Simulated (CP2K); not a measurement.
# AM1 run of [PO3]− (metaphosphate (po31-) (8ci,9ci))

Aim: the vertical singlet–triplet gap of [PO3]− (metaphosphate (po31-) (8ci,9ci)) at AM1, from 2 runs. 

The calculation is run with CP2K 2026.2.

3 further runs of the same task are left out: 3 set aside as unsound or not needed.

### 1 Starting point

The species is [PO3]− (4 atoms), meant as a singlet with charge -1. As SMILES, `O=P(=O)[O-]`. Geometry: relaxed at GFN2-xTB.

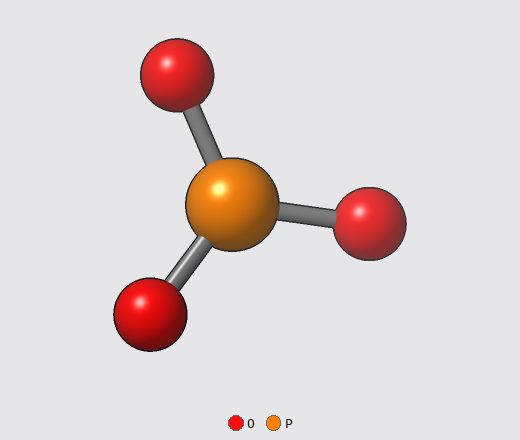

The structure, seen from a chosen angle (oxygen red, phosphorus orange).

### 2 The energy at AM1

calc.inp reads:

```
&GLOBAL
    PROJECT calc
    RUN_TYPE ENERGY
    PRINT_LEVEL MEDIUM
&END GLOBAL

&FORCE_EVAL
    METHOD QUICKSTEP
    &DFT
        CHARGE -1
        MULTIPLICITY 1
        ! Quickstep
        &QS
            METHOD AM1
            EPS_DEFAULT 1.0E-10
            &SE
                &COULOMB
                    CUTOFF [angstrom] 50
                    RC_RANGE [angstrom] 0
                &END COULOMB
                &EXCHANGE
                    CUTOFF [angstrom] 50
                    RC_RANGE [angstrom] 0
                &END EXCHANGE
            &END SE
        &END QS
        &POISSON
            PERIODIC NONE
            POISSON_SOLVER ANALYTIC
        &END POISSON
        ! self-consistent field
        &SCF
            SCF_GUESS ATOMIC
            EPS_SCF 1.0E-07
            MAX_SCF 100
            ADDED_MOS 4
            &DIAGONALIZATION
                ALGORITHM STANDARD
            &END DIAGONALIZATION
            &MIXING
                METHOD DIRECT_P_MIXING
                ALPHA 0.4
            &END MIXING
        &END SCF
        &PRINT
            &MOMENTS
                PERIODIC F
                REFERENCE COM
                MAX_MOMENT 1
            &END MOMENTS
            &MO ON
                ENERGIES T
                OCCUPATION_NUMBERS T
                NDIGITS 6
                &EACH
                    QS_SCF 0
                &END EACH
                ADD_LAST NUMERIC
            &END MO
            &HIRSHFELD OFF
            &END HIRSHFELD
        &END PRINT
    &END DFT
    ! structure
    &SUBSYS
        ! vacuum box
        &CELL
            ABC [angstrom] 13.6 13.7 14.6
            PERIODIC NONE
        &END CELL
        &COORD
            O      0.579960    -0.419440    -1.297400
            P      0.000330     0.000460    -0.000130
            O     -1.057020     1.037780     0.038020
            O      0.476740    -0.618790     1.259510
        &END COORD
        &TOPOLOGY
            &CENTER_COORDINATES
            &END CENTER_COORDINATES
        &END TOPOLOGY
    &END SUBSYS
&END FORCE_EVAL
```

Command:

```
$ OMP_NUM_THREADS=1 cp2k.psmp calc.inp > calc.out
```

The program printed:

```text
CP2K| version string:                                       CP2K version 2026.2
 CP2K| Input file name                                                  calc.inp

 GLOBAL| Basis set file name                                           BASIS_SET
 GLOBAL| Potential file name                                           POTENTIAL
 GLOBAL| Coordinate file name                                      __STD_INPUT__
 GLOBAL| Method name                                                        CP2K
 GLOBAL| Project name                                                       calc
 GLOBAL| Run type                                                         ENERGY
 GLOBAL| FFT library                                                       FFTW3
 GLOBAL| Diagonalization library                                       ScaLAPACK
 GLOBAL| Global print level                                               MEDIUM
 GLOBAL| Total number of message passing processes                             1
 GLOBAL| Number of threads for this process                                    1
 GLOBAL| CPU model name                                                  UNKNOWN

 CELL| Volume [angstrom^3]:                                          2720.272000
 CELL| Vector a [angstrom]:      13.600     0.000     0.000   |a| =    13.600000
 CELL| Vector b [angstrom]:       0.000    13.700     0.000   |b| =    13.700000
 CELL| Vector c [angstrom]:       0.000     0.000    14.600   |c| =    14.600000
 CELL| Angle (b,c), alpha [degree]:                                    90.000000
 CELL| Angle (a,c), beta  [degree]:                                    90.000000
 CELL| Angle (a,b), gamma [degree]:                                    90.000000
 CELL| Numerically orthorhombic:                                             YES
 CELL| Periodicity                                                          NONE

 GENERATE|  Preliminary Number of Bonds generated:                             0
 GENERATE|  Achieved consistency in connectivity generation.

                                   2008 - 2015

 SEMIEMPIRICAL|                             Coulomb Integral cutoff/taper values
 SEMIEMPIRICAL| Cutoff [a.u.]                                             94.486
 SEMIEMPIRICAL| Taper  [a.u.]                                             94.486
 SEMIEMPIRICAL| Range  [a.u.]                                              0.000

 SEMIEMPIRICAL|                            Exchange Integral cutoff/taper values
 SEMIEMPIRICAL| Cutoff [a.u.]                                             94.486
 SEMIEMPIRICAL| Taper  [a.u.]                                             94.486
 SEMIEMPIRICAL| Range  [a.u.]                                              0.000

 ATOMIC KIND INFORMATION

  1. Atomic kind: O                                     Number of atoms:       3

     Orbital Basis Set                                             Oxygen_STO-6G

       Number of orbital shell sets:                                           2
       Number of orbital shells:                                               2
       Number of primitive Cartesian functions:                               12
       Number of Cartesian basis functions:                                    4
       Number of spherical basis functions:                                    4
       Norm type:                                                              2

     AE Potential information for                                         Oxygen
       Gaussian exponent of the core charge distribution:               3.753049
       Electronic configuration (s p d ...):                       2   4   0   0

  2. Atomic kind: P                                     Number of atoms:       1

     Orbital Basis Set                                         Phosphorus_STO-6G

       Number of orbital shell sets:                                           2
       Number of orbital shells:                                               2
       Number of primitive Cartesian functions:                               12
       Number of Cartesian basis functions:                                    4
       Number of spherical basis functions:                                    4
       Norm type:                                                              2

     AE Potential information for                                     Phosphorus
       Gaussian exponent of the core charge distribution:               1.779993
       Electronic configuration (s p d ...):                       2   3   0   0

 MOLECULE KIND INFORMATION

 All atoms are their own molecule, skipping detailed information

 TOTAL NUMBERS AND MAXIMUM NUMBERS

  Total number of            - Atomic kinds:                                   2
                             - Atoms:                                          4
                             - Shell sets:                                     8
                             - Shells:                                         8
                             - Primitive Cartesian functions:                 48
                             - Cartesian basis functions:                     16
                             - Spherical basis functions:                     16

  Maximum angular momentum of the orbital basis functions:                     1

 MODULE QUICKSTEP: ATOMIC COORDINATES IN ANGSTROM

   Atom Kind Element         X             Y             Z       Z(eff)     Mass
      1    1 O     8      7.618490      6.221065      6.021545   6.0000  15.9994
      2    2 P    15      7.038860      6.640965      7.318815   5.0000  30.9738
      3    1 O     8      5.981510      7.678285      7.356965   6.0000  15.9994
      4    1 O     8      7.515270      6.021715      8.578455   6.0000  15.9994

 SCF PARAMETERS         Density guess:                                    ATOMIC
                        --------------------------------------------------------
                        max_scf:                                             100
                        max_scf_history:                                       0
                        max_diis:                                              4
                        --------------------------------------------------------
                        eps_scf:                                        1.00E-07
                        eps_scf_history:                                0.00E+00
                        eps_diis:                                       1.00E-01
                        eps_eigval:                                     1.00E-05
                        --------------------------------------------------------
                        level_shift [a.u.]:                             0.000000
                        added MOs                                         4    0
                        --------------------------------------------------------
                        Mixing method:                           DIRECT_P_MIXING
                        --------------------------------------------------------
                        No outer SCF

 PW_GRID| Information for grid number                                          1
 PW_GRID| Cutoff [a.u.]                                                      1.0
 PW_GRID| spherical cutoff:                                                   NO
 PW_GRID|   Bounds   1             -6       5                Points:          12
 PW_GRID|   Bounds   2             -6       5                Points:          12
 PW_GRID|   Bounds   3             -7       7                Points:          15
 PW_GRID| Volume element (a.u.^3)   8.499         Volume (a.u.^3)     18357.3056
 PW_GRID| Grid span                                                    FULLSPACE

 POISSON| Solver                                                        ANALYTIC
 POISSON| Periodicity                                                       NONE

 Extrapolation method: initial_guess

 Number of electrons:                                                         24
 Number of occupied orbitals:                                                 12
 Number of molecular orbitals:                                                16

 Number of orbital functions:                                                 16
 Number of independent orbital functions:                                     16

 SCF WAVEFUNCTION OPTIMIZATION

  Step     Update method      Time    Convergence         Total energy    Change
  ------------------------------------------------------------------------------
     1 P_Mix/Diag. 0.40E+00    0.0     0.80303238       -36.2425086728 -3.62E+01
     2 P_Mix/Diag. 0.40E+00    0.0     0.45124310       -37.5945586281 -1.35E+00
     3 P_Mix/Diag. 0.40E+00    0.0     0.25915147       -38.5362781159 -9.42E-01
     4 P_Mix/Diag. 0.40E+00    0.0     0.15140384       -39.1511655146 -6.15E-01
     5 P_Mix/Diag. 0.40E+00    0.0     0.10079481       -39.5390375490 -3.88E-01
     6 P_Mix/Diag. 0.40E+00    0.0     0.07767879       -39.7789885449 -2.40E-01
     7 DIIS/Diag.  0.52E-02    0.0     0.09811913       -39.9257546432 -1.47E-01
     8 DIIS/Diag.  0.16E-02    0.0     0.00581208       -40.1508834874 -2.25E-01
     9 DIIS/Diag.  0.13E-02    0.0     0.00966653       -40.1508789568  4.53E-06
    10 DIIS/Diag.  0.14E-02    0.0     0.00572692       -40.1508737721  5.18E-06
    11 DIIS/Diag.  0.21E-03    0.0     0.00089969       -40.1508943714 -2.06E-05
    12 DIIS/Diag.  0.99E-05    0.0     0.00003189       -40.1508946060 -2.35E-07
    13 DIIS/Diag.  0.24E-05    0.0     0.00000421       -40.1508946072 -1.22E-09
    14 DIIS/Diag.  0.96E-06    0.0     0.00000218       -40.1508946072 -6.21E-11
    15 DIIS/Diag.  0.41E-07    0.0     0.00000008       -40.1508946073 -1.09E-11

  *** SCF run converged in    15 steps ***

  Core-core repulsion energy [eV]:                           1299.29662917028804
  Core Hamiltonian energy [eV]:                             -1933.57843859667992
  Two-electron integral energy [eV]:                         -916.55919183134631
  Electronic energy [eV]:                                   -2391.85803451235324

  Total energy [eV]:                                        -1092.56140534206497

  Atomic reference energy [eV]:                              1083.76058803702927
  Heat of formation [kcal/mol]:                              -202.95168450240848

 MO| EIGENVALUES AND OCCUPATION NUMBERS
 MO|
 MO|  Index      Eigenvalue [a.u.]        Eigenvalue [eV]             Occupation
 MO|      1              -1.066149             -29.011392               2.000000
 MO|      2              -1.048915             -28.542425               2.000000
 MO|      3              -1.048644             -28.535059               2.000000
 MO|      4              -0.443707             -12.073887               2.000000
 MO|      5              -0.350890              -9.548208               2.000000
 MO|      6              -0.350886              -9.548085               2.000000
 MO|      7              -0.322274              -8.769524               2.000000
 MO|      8              -0.222637              -6.058265               2.000000
 MO|      9              -0.218589              -5.948116               2.000000
 MO|     10              -0.218466              -5.944776               2.000000
 MO|     11              -0.217330              -5.913841               2.000000
 MO|     12              -0.217287              -5.912682               2.000000
 MO|     13               0.296129               8.058074               0.000000
 MO|     14               0.298320               8.117692               0.000000
 MO|     15               0.458761              12.483521               0.000000
 MO|     16               0.458792              12.484374               0.000000
 MO| Sum:                                                              24.000000
 MO| E(Fermi):           -0.217287 a.u.         -5.912682 eV
 MO| Band gap:            0.513416 a.u.         13.970757 eV

 POPULATION ANALYSIS

  # Atom   Element   Kind        Atomic population                    Net charge
       1      O         1                 7.113141                     -1.113141
       3      O         1                 7.113153                     -1.113153
       4      O         1                 7.113229                     -1.113229
       2      P         2                 2.660476                      2.339524
 # Total charge                          24.000000                     -1.000000

 SE_DIPOLE| Dipole type                                             non-periodic
 SE_DIPOLE| Moment [a.u.]          -0.00219903      -0.00337049       0.00131385
 SE_DIPOLE| Moment [Debye]         -0.00558937      -0.00856694       0.00333948
 SE_DIPOLE| Derivative [a.u.]       0.00000000       0.00000000       0.00000000

 ENERGY| Total FORCE_EVAL ( QS ) energy [hartree]            -40.150894607251807

 MEMORY| Estimated peak process memory [MiB]                                 138

 -------------------------------------------------------------------------------
 ----                             MULTIGRID INFO                            ----
 -------------------------------------------------------------------------------
 total grid count     :           600              cutoff [a.u.]            1.00

 -------------------------------------------------------------------------------
 -                                                                             -
 -                                T I M I N G                                  -
 -                                                                             -
 -------------------------------------------------------------------------------
 SUBROUTINE                       CALLS  ASD         SELF TIME        TOTAL TIME
                                MAXIMUM       AVERAGE  MAXIMUM  AVERAGE  MAXIMUM
 CP2K                                 1  1.0    0.002    0.002    0.019    0.019
 qs_energies                          1  2.0    0.000    0.000    0.014    0.014
 scf_env_do_scf                       1  3.0    0.000    0.000    0.013    0.013
 scf_env_do_scf_inner_loop           15  4.0    0.000    0.000    0.013    0.013
 qs_scf_new_mos                      15  5.0    0.000    0.000    0.010    0.010
 calculate_dm_sparse                 15  6.0    0.000    0.000    0.006    0.006
 cp_dbcsr_plus_fm_fm_t               15  7.0    0.000    0.000    0.006    0.006
 dbcsr_multiply_generic              15  8.0    0.000    0.000    0.005    0.005
 qs_ks_update_qs_env                 15  5.0    0.000    0.000    0.003    0.003
 make_m2s                            30  9.0    0.000    0.000    0.003    0.003
 rebuild_ks_matrix                   15  6.0    0.000    0.000    0.002    0.002
 build_se_fock_matrix                15  7.0    0.000    0.000    0.002    0.002
 qs_init_subsys                       1  2.0    0.000    0.000    0.002    0.002
 build_fock_matrix_coulomb           15  8.0    0.000    0.000    0.002    0.002
 dbcsr_finalize                     268 10.1    0.000    0.000    0.002    0.002
 -------------------------------------------------------------------------------

 -------------------------------------------------------------------------------
```

It took 0.2 s on 1 thread of Arm Neoverse V2, shared host.

(Part 1 of 2 ends here.)
